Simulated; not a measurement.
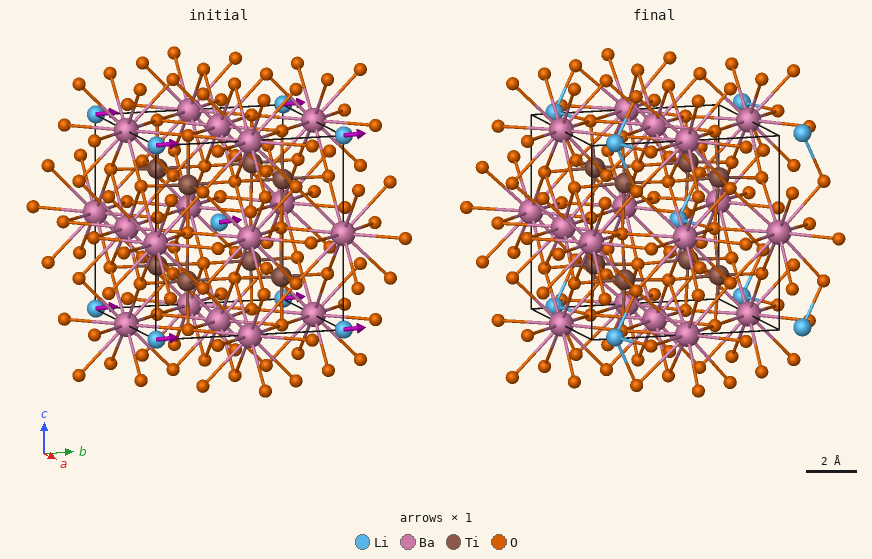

The structure of a defect cell of composition Li2Ba6Ti8O24 before (left) and after (right) a relaxation, at one scale. The purple arrows give the displacements, at their true length.

A ball-and-stick model of the cell of the calculation (origin shifted), seen slightly off an axis.

Method: DFT, PBEsol, PAW, plane waves. Settings: plane-wave cutoff 420 eV; k-point mesh 1 × 1 × 1; mesh shifted by (0.25, 0.25, 0.25); collinear spin; atoms relaxed in a fixed cell; force threshold 0.03 eV/Å; at most 80 steps.

**What changed between the two?**

The atom that moves furthest is a Li atom (0.96 Å roughly along +b). By element the largest moves are Li 0.96 Å, O 0.16 Å, Ti 0.13 Å, Ba 0.08 Å. The lattice vectors keep their values. Some distances before and after: Ba–Li 4.017 → 3.087 Å, Ba–Li 3.965 → 3.083 Å, Li–O 2.808 → 2.061 Å, Li–O 2.788 → 2.064 Å. New bonds form, among them: Li–O (2.76 → 2.25 Å), Li–O (2.78 → 2.06 Å), Li–O (2.79 → 2.06 Å), Li–O (2.80 → 2.25 Å). Among the angles between lasting bonds that change: O–Ti–O 179.8° → 169.0°, Ti–O–Ti 179.0° → 168.2°, Ti–O–Ti 179.5° → 169.2°. Over 10 accepted moves (13 points after the start) the energy falls by 0.889 eV per cell of the calculation. Largest force component: 0.57 eV/Å at the start, 0.02 eV/Å at the end. The line search rejected the trial steps at points 1, 10 of the run. 1 step only repeated the SCF at the same geometry.

Limits of the set-up: the periodic images lie only 7.9 Å apart, so the values are limited by the cell's size.

Time and hardware: the PBEsol relaxation behind this (40 atoms in its input) took 2 min on 7 threads of Arm Neoverse V2. Command: `dft run in.yaml --threads 7 --pin off --max-ram 13300MiB --runs-dir r --events-out ev --progress --plain`. The host was shared, so the time is rough. The program was a development build.
